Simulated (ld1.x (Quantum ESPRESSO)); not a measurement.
**An ultrasoft potential for Ga, from input to tests**

Task: generate the file, and judge it by its errors in other configurations, its logarithmic derivatives, its ghosts and its cutoff.

The numbers are computed with ld1.x (Quantum ESPRESSO) 7.5 (PBE, scalar-relativistic, spin-unpolarised reference atom).

## 1. The design

The settings as typed:

| Property | Result |
| --- | --- |
| element | gallium (Ga, Z = 31) |
| type | ultrasoft |
| frozen core | [Ne] |
| valence charge | 21 |
| reference configuration | 3s2 3p6 3d10 4s2 4p0.5 (charge +0.5) |
| partial waves | 3s (bound): rcut 0.85, rcutus 1.15 bohr; 4s (bound): rcut 0.85, rcutus 1.15 bohr; 3p (bound): rcut 0.95, rcutus 1.25 bohr; 4p (bound): rcut 0.95, rcutus 1.25 bohr; 3d (bound): rcut 0.95, rcutus 1.25 bohr; 3d channel at 0.05 Ry: rcut 0.95, rcutus 1.25 bohr |
| local potential | all-electron potential smoothed inside 1.15 bohr (lloc = -2) |
| core correction | not asked for |
| augmentation charge | PSQ, inside the norm-conserving radii |

An earlier all-electron run gives the scale for the radii.

All-electron outer shells of the reference configuration (PBE, scalar-relativistic, ld1.x):

```tsv
shell	level (eV)	outermost node (bohr)	outermost maximum (bohr)
2s	-1266.16	0.07	0.18
2p	-1102.67	–	0.15
3s	-151.96	0.27	0.56
3p	-102.70	0.24	0.56
3d	-22.99	–	0.53
4s	-12.43	0.81	1.87
4p	-5.62	0.87	2.41
```

## 2. Generating the potential

Ga.in reads:

```
 &input
   title='Ga', zed=31., rel=1, dft='PBE', iswitch=3,
   config='[Ar] 3d10 4s2 4p0.5',
   nld=3, rlderiv=1.35, eminld=-13.0, emaxld=5.0, deld=0.04
 /
 &inputp
   pseudotype=3, tm=.true., lloc=-2, rcloc=1.15,
   nlcc=.false.,
   which_augfun='PSQ', rmatch_augfun_nc=.true.,
   file_pseudopw='Ga.UPF', file_wfcaegen='ae.wfc', file_wfcncgen='nc.wfc', file_beta='beta', file_chi='chi', file_wfcusgen='us.wfc'
 /
6
3S  1  0   2.00   0.00  0.85  1.15  0.0
4S  2  0   2.00   0.00  0.85  1.15  0.0
3P  2  1   6.00   0.00  0.95  1.25  0.0
4P  3  1   0.50   0.00  0.95  1.25  0.0
3D  3  2  10.00   0.00  0.95  1.25  0.0
3D  3  2   0.00   0.05  0.95  1.25  0.0
 &test
   configts(1)='3s2 3p6 3d10 4s2 4p0.5'
 /
```

On the command line:

```console
$ ld1.x < Ga.in > Ga.out
```

What the program wrote to Ga.out (without the banner and most projector matrices):

```text
     Program LD1 v.7.5
     --------------------------- All-electron run ----------------------------

     Ga
     scalar relativistic calculation

     atomic number is 31.00
     dft =PBE   lsd =0 sic =0 latt =0  beta=0.20 tr2=1.0E-14
     Exchange-correlation= PBE
                           (   1   4   3   4   0   0   0)
     mesh =1205 r(mesh) = 101.09016 a.u. xmin = -7.00 dx = 0.01250
     1 Ry =  13.60569312 eV, c = 137.03599908

     n l     nl                  e(Ry)          e(Ha)          e(eV)
     1 0     1S 1( 2.00)      -752.1721      -376.0860    -10233.8225
     2 0     2S 1( 2.00)       -93.0609       -46.5305     -1266.1581
     2 1     2P 1( 6.00)       -81.0450       -40.5225     -1102.6729
     3 0     3S 1( 2.00)       -11.1691        -5.5845      -151.9629
     3 1     3P 1( 6.00)        -7.5482        -3.7741      -102.6979
     3 2     3D 1(10.00)        -1.6896        -0.8448       -22.9888
     4 0     4S 1( 2.00)        -0.9134        -0.4567       -12.4272
     4 1     4P 1( 0.50)        -0.4132        -0.2066        -5.6219

     final scf error:  5.8E-15 reached in  29 iterations

     Etot =   -3887.729917 Ry,   -1943.864958 Ha,  -52895.260192 eV

     Ekin =    3953.845768 Ry,    1976.922884 Ha,   53794.812178 eV
     Encl =   -9360.492638 Ry,   -4680.246319 Ha, -127355.990318 eV
     Eh   =    1669.688649 Ry,     834.844325 Ha,   22717.271373 eV
     Exc  =    -150.771696 Ry,     -75.385848 Ha,   -2051.353425 eV

     normalization and overlap integrals

     s(1S/1S) =  1.000000  <r> =   0.0486  <r2> =    0.0032  r(max) =   0.0319
     s(2S/2S) =  1.000000  <r> =   0.2178  <r2> =    0.0560  r(max) =   0.1833
     s(2P/2P) =  1.000000  <r> =   0.1907  <r2> =    0.0446  r(max) =   0.1464
     s(3S/3S) =  1.000000  <r> =   0.6518  <r2> =    0.4907  r(max) =   0.5647
     s(3P/3P) =  1.000000  <r> =   0.6792  <r2> =    0.5442  r(max) =   0.5647
     s(3D/3D) =  1.000000  <r> =   0.8094  <r2> =    0.8589  r(max) =   0.5305
     s(4S/4S) =  1.000000  <r> =   2.2812  <r2> =    6.0200  r(max) =   1.8748
     s(4P/4P) =  1.000000  <r> =   3.0942  <r2> =   11.3185  r(max) =   2.4073

     ------------------------ End of All-electron run ------------------------

     --------------------- Generating US pseudopotential ---------------------

      Generating local potential from pseudized AE potential:
      Matching radius rcloc =   1.1500
      Enforcing V''(0)=0 (lloc=-2)

      Local pseudo, rcloc= 1.151 Estimated cut-off energy=    23.98 Ry
      Wfc-us  3S rcutus= 1.151  Estimated cut-off energy=    41.48 Ry
      Wfc-us  4S rcutus= 1.151  Estimated cut-off energy=    85.43 Ry
      Wfc-us  3P rcutus= 1.241  Estimated cut-off energy=    55.62 Ry
      Wfc-us  4P rcutus= 1.241  Estimated cut-off energy=   105.43 Ry
      Wfc-us  3D rcutus= 1.241  Estimated cut-off energy=    76.04 Ry
      Wfc-us  3D rcutus= 1.241  Estimated cut-off energy=   115.07 Ry

     Q pseudized with Bessel functions
     Expected ecutrho=     498.4237 due to l1=  2   l2=  2

     ------------------- End of pseudopotential generation -------------------

     [... the all-electron block is printed once more ...]


     Computing logarithmic derivative in   1.34620
     Computing logarithmic derivative in   1.34620
     Computing the partial wave expansion
     R is outside the sphere for l=    0 j= 0.00
     R is outside the sphere for l=    0 j= 0.00
     R is outside the sphere for l=    1 j= 0.00
     R is outside the sphere for l=    1 j= 0.00
     R is outside the sphere for l=    2 j= 0.00
     R is outside the sphere for l=    2 j= 0.00

     ---------------------- Testing the pseudopotential ----------------------

     Ga
     scalar relativistic calculation

     atomic number is 31.00   valence charge is 21.00
     dft =PBE   lsd =0 sic =0 latt =0  beta=0.20 tr2=1.0E-14
     mesh =1205 r(mesh) = 101.09016 xmin = -7.00 dx = 0.01250

     n l     nl             e AE (Ry)        e PS (Ry)    De AE-PS (Ry)
     1 0     3S   1( 2.00)      -11.16907      -11.16896       -0.00011
     2 1     3P   1( 6.00)       -7.54816       -7.54807       -0.00009
     3 2     3D   1(10.00)       -1.68964       -1.68958       -0.00006
     2 0     4S   1( 2.00)       -0.91338       -0.91335       -0.00003
     3 1     4P   1( 0.50)       -0.41320       -0.41316       -0.00004

     eps = 9.2E-15  iter =  7

     Etot =   -3887.729917 Ry,   -1943.864958 Ha,  -52895.260192 eV
     Etotps =  -517.062289 Ry,    -258.531145 Ha,   -7034.990833 eV

     Ekin =     111.825731 Ry,      55.912866 Ha,    1521.466581 eV
     Encl =   -1012.211318 Ry,    -506.105659 Ha,  -13771.836564 eV
     Ehrt =     444.234462 Ry,     222.117231 Ha,    6044.117768 eV
     Ecxc =     -44.881074 Ry,     -22.440537 Ha,    -610.638113 eV
     Epseu=     -16.030091 Ry,      -8.015046 Ha,    -218.100504 eV

     ---------------------- End of pseudopotential test ----------------------
```

Wall time 1.5 s (1 thread of Neoverse-V1, shared host). (Generation and the later configuration tests together.)

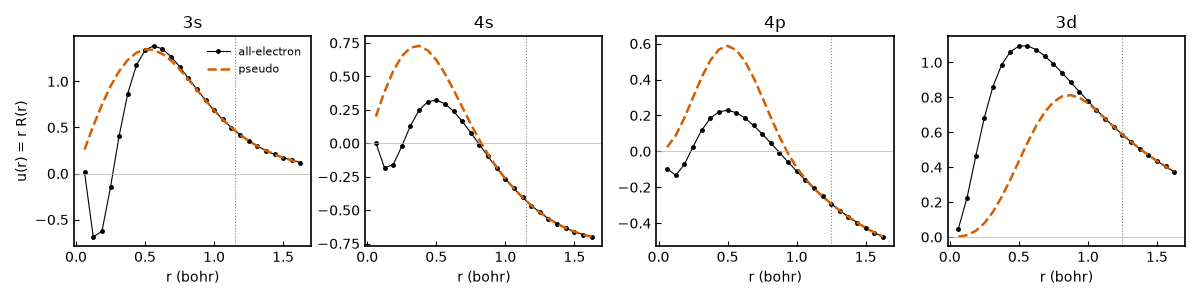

All-electron and pseudo partial waves (3s, 4s, 4p, 3d), with the matching radii dotted. The curves join 26 sampled radii, too few to resolve the innermost nodes.

## 3. Testing the new file in other configurations

Ga.test.in reads:

```
 &input
   title='Ga', zed=31., rel=1, dft='PBE', iswitch=2,
   config='[Ar] 3d10 4s2 4p0.5'
 /
 &test
   file_pseudo='Ga.UPF', nconf=8,
   configts(1)='3s2 3p6 3d10 4s2 4p0.5',
   configts(2)='3s2 3p6 3d10 4s2 4p1',
   configts(3)='3s2 3p6 3d10 4s2 4p0',
   configts(4)='3s2 3p6 3d10 4s1 4p0',
   configts(5)='3s2 3p6 3d10 4s0 4p0',
   configts(6)='3s2 3p6 3d10 4s1 4p1',
   configts(7)='3s1 3p6 3d10 4s2 4p1',
   configts(8)='3s2 3p6 3d9 4s2 4p1'
 /
```

On the command line:

```console
$ ld1.x < Ga.test.in > Ga.test.out
```

Ga.test.out, the pseudopotential blocks:

```text
     ---------------------- Testing the pseudopotential ----------------------

     Ga
     scalar relativistic calculation

     atomic number is 31.00   valence charge is 21.00
     dft =PBE   lsd =0 sic =0 latt =0  beta=0.20 tr2=1.0E-14
     mesh =1205 r(mesh) = 101.09016 xmin = -7.00 dx = 0.01250

     n l     nl             e AE (Ry)        e PS (Ry)    De AE-PS (Ry)
     1 0     3S   1( 2.00)      -11.16907      -11.16896       -0.00011
     2 1     3P   1( 6.00)       -7.54816       -7.54807       -0.00009
     3 2     3D   1(10.00)       -1.68964       -1.68958       -0.00006
     2 0     4S   1( 2.00)       -0.91338       -0.91335       -0.00003
     3 1     4P   1( 0.50)       -0.41320       -0.41316       -0.00004

     eps = 9.2E-15  iter =  7

     Etot =   -3887.729917 Ry,   -1943.864958 Ha,  -52895.260192 eV
     Etotps =  -517.062289 Ry,    -258.531145 Ha,   -7034.990833 eV

     Ekin =     111.825731 Ry,      55.912866 Ha,    1521.466581 eV
     Encl =   -1012.211318 Ry,    -506.105659 Ha,  -13771.836564 eV
     Ehrt =     444.234462 Ry,     222.117231 Ha,    6044.117768 eV
     Ecxc =     -44.881074 Ry,     -22.440537 Ha,    -610.638113 eV
     Epseu=     -16.030091 Ry,      -8.015046 Ha,    -218.100504 eV

     ---------------------- End of pseudopotential test ----------------------
```

7 tests gave no usable energy difference (3s2 3p6 3d10 4s2 4p1; 3s2 3p6 3d10 4s2 4p0; 3s2 3p6 3d10 4s1 4p0; 3s2 3p6 3d10 4s0 4p0; others); the test run stopped with "negative rho".

## 4. Logarithmic derivatives

Taken from the files of the generation run. The phase is arctan(r·u′/u) with u = r·R, unwrapped, with energies in Ry. A pole is an energy at which the radial function vanishes at the test radius. The pseudo phase is shifted by a multiple of π to meet the all-electron one at the reference energy. Levels narrower than the energy grid can be missing from the poles. The last column is the largest difference on the grid between −1 and +1 Ry.

| channel | radius (bohr) | reference (Ry) | poles AE | poles PS | window around the reference with phases within 0.05 rad (Ry) | largest difference near zero (rad) |
| --- | --- | --- | --- | --- | --- | --- |
| s | 1.35 | -0.91 | -10.71 | -10.71 | the whole range | 0.001 |
| p | 1.35 | -0.41 | -6.91 | -6.91 | the whole range | 0.000 |
| d | 1.35 | -1.69 | -0.60 | -0.60 | the whole range | 0.000 |

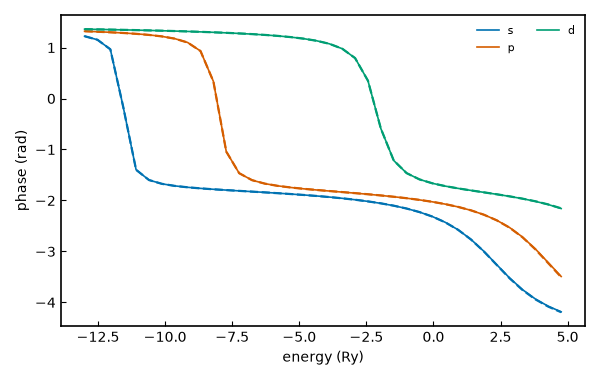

Phases by channel: all-electron solid, pseudo dashed.

## 5. Plane-wave convergence, by spherical Bessel functions

A separate test, outside the generator: the pseudo-atom's Hamiltonian at the reference potential is diagonalised in spherical Bessel functions j_l(qr) that vanish at 20 bohr, with q² up to the cutoff.

All-electron valence levels (Ry): 3s -11.1691, 4s -0.9134, 3p -7.5482, 4p -0.4132, 3d -1.6896. The lowest levels of each channel (Ry) by cutoff; the last column sums, over occupied levels, occupation times the distance from the level at 400 Ry. A positive value at high cutoff is not a bound level.

| cutoff (Ry) | s #1 | s #2 | p #1 | p #2 | d #1 | f #1 | Σ f·Δε (mRy) |
| --- | --- | --- | --- | --- | --- | --- | --- |
| 8 | -9.2281 | -0.6101 | -4.3335 | -0.2248 | -0.0695 | 0.0306 | 40073.1 |
| 15 | -10.5881 | -0.7370 | -6.5934 | -0.2944 | -0.1907 | 0.0306 | 22293.5 |
| 30 | -11.1278 | -0.8317 | -7.4555 | -0.3377 | -1.2450 | 0.0306 | 5287.2 |
| 45 | -11.1673 | -0.8766 | -7.5409 | -0.3561 | -1.6172 | 0.0306 | 874.9 |
| 60 | -11.1682 | -0.9057 | -7.5471 | -0.3776 | -1.6836 | 0.0306 | 103.3 |
| 90 | -11.1690 | -0.9131 | -7.5480 | -0.4120 | -1.6888 | 0.0306 | 12.6 |
| 100 | -11.1690 | -0.9131 | -7.5481 | -0.4123 | -1.6892 | 0.0306 | 7.7 |
| 140 | -11.1691 | -0.9134 | -7.5482 | -0.4131 | -1.6896 | 0.0306 | 1.6 |
| 160 | -11.1691 | -0.9134 | -7.5482 | -0.4131 | -1.6897 | 0.0306 | 0.9 |
| 200 | -11.1691 | -0.9135 | -7.5482 | -0.4132 | -1.6897 | 0.0306 | 0.3 |
| 400 | -11.1691 | -0.9135 | -7.5482 | -0.4132 | -1.6897 | 0.0306 | 0.0 |

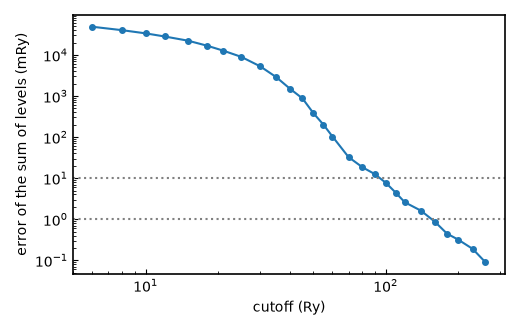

Occupation-weighted error of the valence levels against the cutoff; the dotted lines mark 10 and 1 mRy.

The sum stays within 10 mRy from 100 Ry and within 1 mRy from 160 Ry. The sum leaves out empty levels, which can need more. Ghost test: no level below the all-electron spectrum of its channel (s, p, d, f tested).

## 6. What came out

| quantity | value |
| --- | --- |
| cutoffs for 10 and 1 mRy, occupied levels | 100 Ry and 160 Ry |
| bound ghosts | none found |
| configuration tests | no usable energy difference |
| largest phase difference near zero energy, channels read | 0.001 rad |
| lowest eigenvalue of the overlap (Bessel basis) | 0.089 (p) |
| density cutoff estimated by the generator | 498 Ry |

The test run broke off, so later configurations gave nothing; no test gave an energy difference. It counts as hard, with 100 Ry needed at the looser tolerance. No bound ghost shows below the valence levels. Near zero energy the phases of the channels with partial waves agree within 0.001 rad. All of this concerns the isolated atom, not yet a solid.
